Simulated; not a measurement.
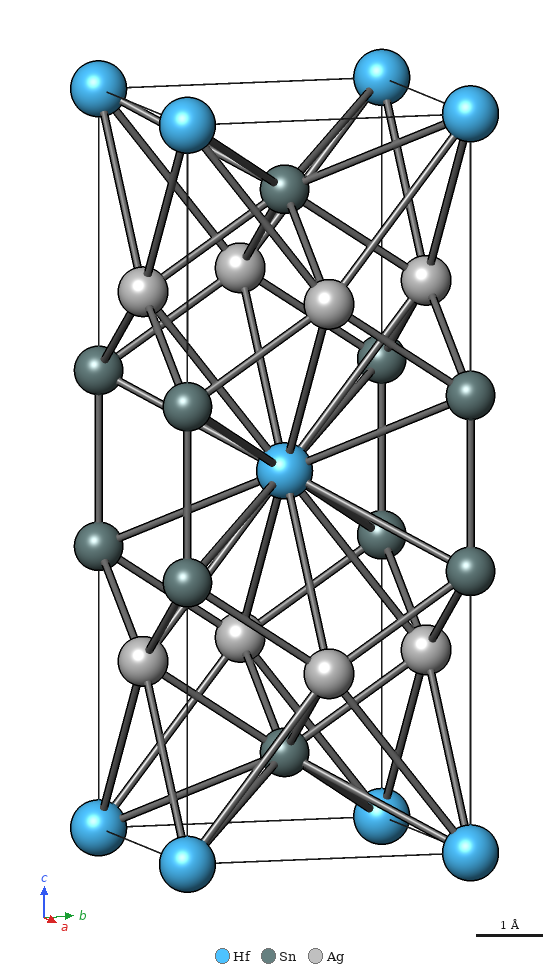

Structure drawing (ball-and-stick), viewed slightly off an axis. The conventional unit cell is drawn as a box. Cell: a = 4.55 Å, b = 4.55 Å, c = 11.43 Å, α = 90.00°, β = 90.00°, γ = 90.00°.

Note that this is a generated cell, made by putting these elements into a known structure type (the compound may or may not exist in this form), and that it hasn't been relaxed. It was run through an electronic-structure code as a DFT input.

Give a description of the structure.

Answer. The material is HfAg$_{2}$Sn$_{2}$. The structure has I4/mmm (No. 139) symmetry and a body-centred tetragonal lattice. Its structure type: ThCr₂Si₂ type. Atoms per cell: 10 (2 Hf, 4 Ag, 4 Sn). Around each Hf lie eight Sn and eight Ag (about 3.5 Å to Sn, 3.7 Å to Ag). Every Sn atom has four Hf, four Ag and one Sn (about 3.5 Å to Hf, 2.7 Å to Ag, 2.7 Å to Sn) as neighbours. The bonds build a three-dimensional framework.

Run with DFT, PAW plane waves, r2SCAN, spin-orbit and these settings: a cutoff energy of 500 eV, k-points about 0.21 Å⁻¹ apart, Fermi-Dirac smearing of 0.1 eV, no moments seeded, so the run stays non-magnetic, spinor wavefunctions.

What is the band gap, if any?

Answer. A metal: bands cross the Fermi level.

What does a Bader analysis give?

Answer. Hf +1.29 e; Ag -0.35 e; Sn -0.29 e.

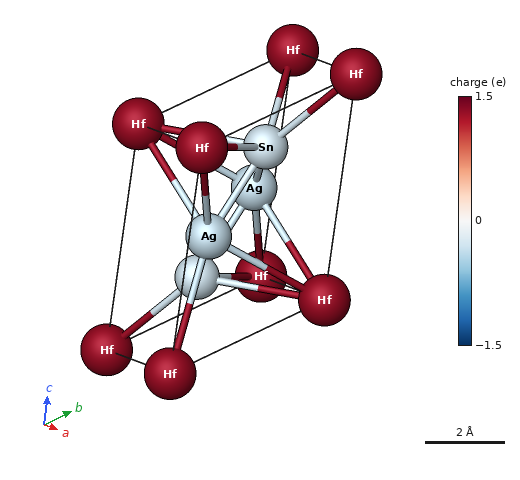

The atoms coloured by those charges. The run's cell of 5 atoms is drawn, so axes and origin can differ from the first picture.

Are forces and stress small enough to call this relaxed?

Answer. No. The largest force is 0.50 eV/Å, on Sn. The pressure is -4.7 GPa, so the cell would contract. The stress isn't hydrostatic: its largest component is 6.9 GPa.

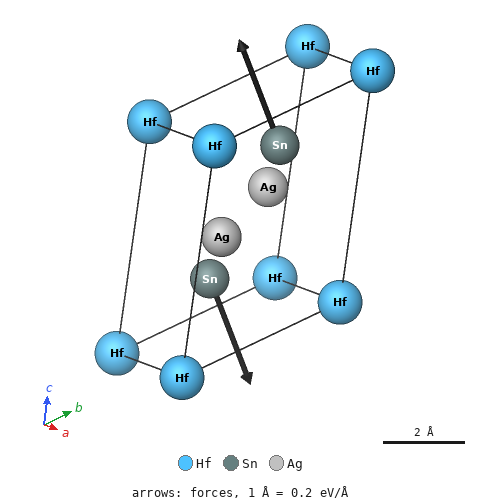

The forces as arrows. The run's cell of 5 atoms is drawn, so axes and origin can differ from the first picture.

The run behind this (5 atoms in its input) took 4.3 min (wall time) on 2 threads (processor not recorded). The program was a development build.
